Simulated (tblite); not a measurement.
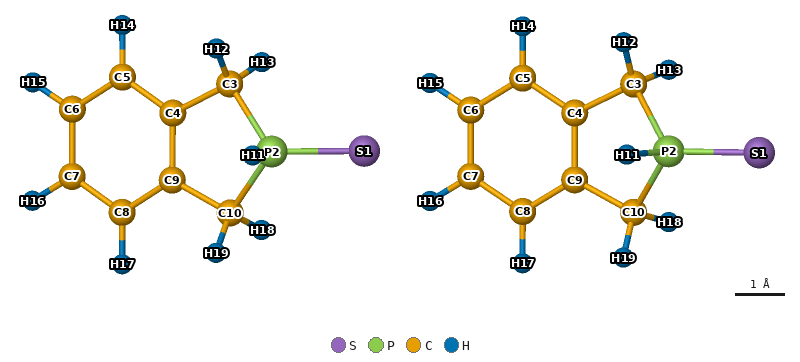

Two geometries of C8H9PS, drawn at one scale. One is the start of a relaxation, the other its converged end. The picture is a ball-and-stick view, seen at a tilt.

Theory: tblite, GFN2-xTB geometry optimisation, gas phase. 

Which of the two is the end point?

Answer. The right one is the relaxed one. The energy falls by 16.1 kJ/mol in 60 geometry steps. The atom that moves furthest after the best rigid fit is H11 (0.59 Å). By element the largest moves are H 0.59 Å, S 0.54 Å, C 0.14 Å, P 0.06 Å. Near-neighbour distances that change, for instance: C6–C7 1.404 → 1.384 Å, P2–H11 1.419 → 1.403 Å, C9–C10 1.514 → 1.501 Å, C4–C5 1.394 → 1.384 Å. Among the angles between lasting bonds that change: C3–P2–H11 109.8° → 101.2°, S1–P2–H11 109.7° → 116.6°, S1–P2–C3 116.2° → 120.2°. The run took 0.9 s on 1 thread of Intel(R) Xeon(R) Platinum 8259CL CPU @ 2.50GHz (shared host).
